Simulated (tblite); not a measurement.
**Frequency calculation of C3H12PSi2**

- system: C3H12PSi2, multiplicity 2
- method: GFN2-xTB harmonic vibrations, gas phase (tblite 0.8.0)

It belongs to a series of runs on one base structure; here: H added to sp2 C.

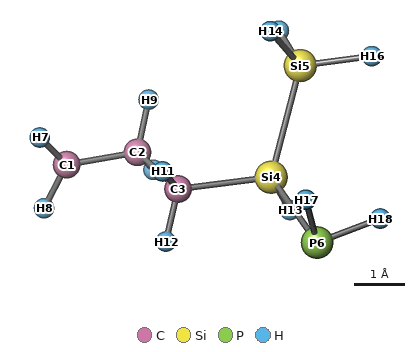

*The structure as given in the input (ball-and-stick view, seen at a tilt; atoms are numbered from 1 in the order of the input).*

Input file
```
{"job": {"kind": "ir", "xc": "GFN2-xTB", "basis": "xTB"}, "charge": 0, "multiplicity": 2}
C     -2.989873    -0.418637     0.779630
C     -1.827366    -0.032993    -0.029826
C     -0.568404    -0.788918     0.456301
Si     0.980632    -0.372660    -0.586198
Si     1.440695     1.916788    -0.561721
P      2.586321    -1.735633     0.217570
H     -3.141869     0.019786     1.747491
H     -3.551455    -1.299568     0.534639
H     -1.631994     1.039967     0.052143
H     -1.987968    -0.277180    -1.081787
H     -0.396625    -0.542293     1.506726
H     -0.764132    -1.862753     0.419140
H      0.745110    -0.897152    -1.948322
H      1.414364     2.464548     0.799761
H      0.466886     2.680159    -1.345175
H      2.766770     2.220615    -1.107273
H      2.844843    -0.979162     1.345783
H      3.605306    -1.128597    -0.490516
```

The first line tells a small driver script what to run in tblite; the rest is the geometry in Å.

Hardware: 1 CPU thread, shared host.

Launch command:
```bash
OMP_NUM_THREADS=1 python <driver script> task.json out
```

Log
```
mode    cm-1     km/mol
  1      38.1      0.34
  2      52.6      0.44
  3      74.4      0.58
  4      84.4      0.10
  5      92.3      5.81
  6     101.0     11.79
  7     156.1      2.01
  8     158.2      2.53
  9     227.6      3.28
 10     297.3      6.55
 11     390.7     14.75
 12     433.1     19.89
 13     441.7     14.00
 14     500.8      2.57
 15     542.3     67.40
 16     577.9    233.23
 17     595.8     74.78
 18     671.6      9.42
 19     714.5    158.05
 20     726.8    192.53
 21     745.6     60.89
 22     779.2    349.69
 23     803.6    137.71
 24     807.6    133.21
 25     814.7      3.24
 26     983.3      8.59
 27     986.0     13.28
 28    1132.2      1.46
 29    1153.7     17.21
 30    1187.9      6.33
 31    1202.7     10.65
 32    1265.8      1.09
 33    1293.7      0.74
 34    1404.9      2.78
 35    1471.5      2.18
 36    1482.9      0.89
 37    2109.8    195.52
 38    2219.5    275.51
 39    2236.6    249.46
 40    2245.3    257.03
 41    2302.9    139.55
 42    2393.4    156.28
 43    2939.5     28.26
 44    2954.3     36.99
 45    2968.4     29.35
 46    2969.9     46.35
 47    3127.5     22.06
 48    3167.0     36.12
```

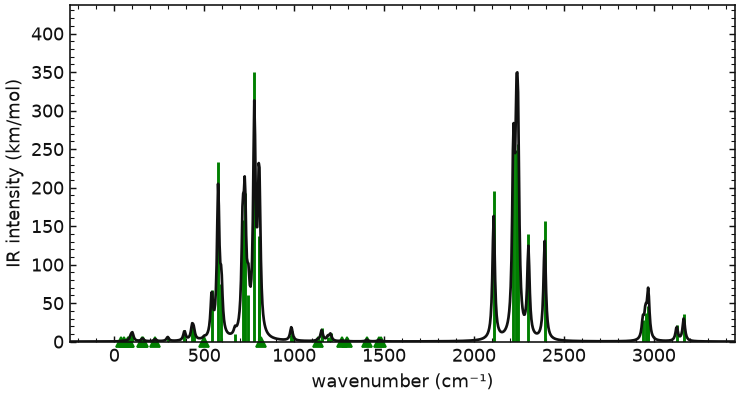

*Harmonic infrared spectrum, unscaled: sticks (degenerate modes added up, dark ones marked on the axis) with a Lorentzian envelope of 16 cm⁻¹ full width, scaled to the tallest stick.*

48 modes from 38 to 3167 cm⁻¹, none imaginary. The strongest line is at 779 cm⁻¹ (350 km/mol).

Key numbers

- outcome: converged
- total energy: −500.9624 eV
- zero-point energy: 80.0940 kcal/mol
- wall time: 0.62 s
- peak memory: 0.18 GiB

Hardware: one thread of Arm Neoverse V2. The machine was shared with other jobs.
